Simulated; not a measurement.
## Run report: BSiH₃O, single-point calculation

System: BSiH₃O.
Method: HF/def2-SVP, RHF.

The geometry was optimised with B3LYP/def2-SVP.

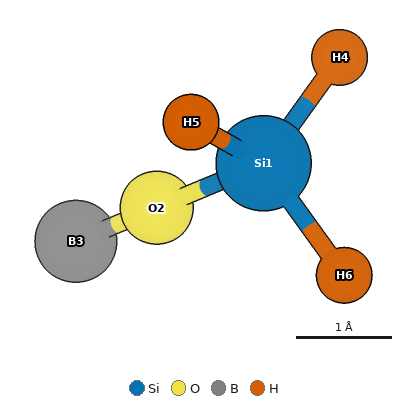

The structure as given in the input (ball-and-stick view, seen at a tilt; atoms are numbered from 1 in the order of the input). Bond lengths as drawn: B–O 1.28 Å, H–Si 1.48 Å and O–Si 1.70 Å.

## Results in brief

- outcome: converged
- total energy: −390.073367 hartree
- basis functions: 61
- SCF solution under orbital rotations: stable
- hardware: 1 thread of Arm Neoverse V2, 24 GiB of memory available, shared host
- peak memory: 0.084 GiB

## Input file
```yaml
basis:
  gaussian: {orbitals: def2-SVP}
crystal:
  periodic: [false, false, false]
  atoms:
    - symbol: Si
      position_ang: [-0.558445, 0.851354, 0.398532]
    - symbol: O
      position_ang: [0.358502, -0.437052, -0.219254]
    - symbol: B
      position_ang: [1.051673, -1.411703, -0.686643]
    - symbol: H
      position_ang: [-1.187661, 0.385557, 1.657607]
    - symbol: H
      position_ang: [0.370234, 1.980931, 0.643041]
    - symbol: H
      position_ang: [-1.578203, 1.199612, -0.619783]
hamiltonian: {xc: hf}
```

Launch command:
```bash
dft run in.yaml --threads 1 --pin off --max-ram 3480MiB --events-out events.jsonl --progress --plain --runs-dir runs
```

## What the program printed
```
Functional definition: HF
  name "HF"
  exchange = exact_x
  correlation = 0
591 factors; integrals over basis functions are off by at most 1.2e-3 eV
mean field evaluation 1: about -10612.4117 eV, gradient 2.9e1 eV
mean field evaluation 2: about -10612.4131 eV, gradient 2.9e1 eV
mean field evaluation 4: about -10614.4056 eV, gradient 2.7e0 eV
mean field evaluation 8: about -10614.4370 eV, gradient 8.6e-5 eV
mean field -10614.43704828 eV, -390.0733668004 hartree, gradient 7.7e-6 eV, S^2 0.000000; 0 other end points of the search recorded, 0 dependent functions left out
reference -10614.43704828 eV, -390.0733668004 hartree; 15, 15 occupied and 46, 46 virtual orbitals, 591 factors
Total energy: -10614.43704828 eV, -390.0733668004 hartree
```

Run time: the run behind this (6 atoms in its input) took 0.26 s (wall time) on one thread of Arm Neoverse V2. The machine was shared with other jobs. The program was a development build.
